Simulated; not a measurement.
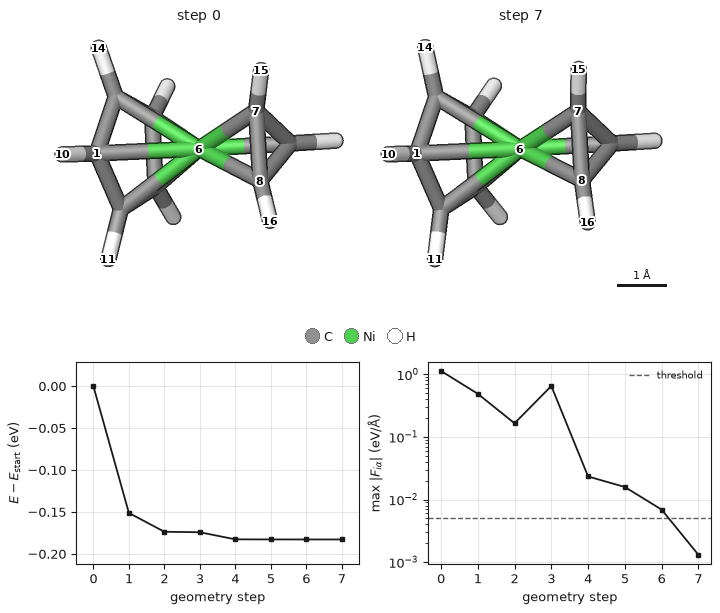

First and last geometry of a relaxation of C₈H₈Ni, with the history of the run. The picture is a stick view, seen at a tilt.

The start comes from GFN2-xTB.

Computed with RKS PBE0-D4/def2-TZVP. Settings: force threshold 0.005 eV/Å; at most 150 steps.

### What do the curves and the structures tell?

It converged. An H atom moves most after the best rigid fit: 0.11 Å. By element the largest moves are H 0.11 Å, C 0.05 Å, Ni 0.02 Å. Near-neighbour distances that change, for instance: C–Ni 2.101 → 2.122 Å, C–C 1.436 → 1.418 Å, C–Ni 1.889 → 1.897 Å. Bond angles that change, for instance: Ni–C–H 133.2° → 124.7°, Ni–C–H 132.9° → 124.4°, Ni–C–H 142.7° → 137.2°. After 7 geometry steps the energy has fallen by 0.183 eV. Largest force component: 1.1 eV/Å at the start, 0.0013 eV/Å at the end. The run took about 22 s of wall time on a shared GPU.

```tsv
step	E − E(0), eV	largest force component, eV/Å
0	0.0000	1.1340
1	-0.1511	0.4890
2	-0.1735	0.1651
3	-0.1741	0.6513
4	-0.1826	0.0233
5	-0.1827	0.0158
6	-0.1827	0.0069
7	-0.1827	0.0013
```

Hardware used: one NVIDIA H100 GPU, with 4 threads of AMD EPYC 7R13. The host and GPU were shared with other jobs. The program was a development build.
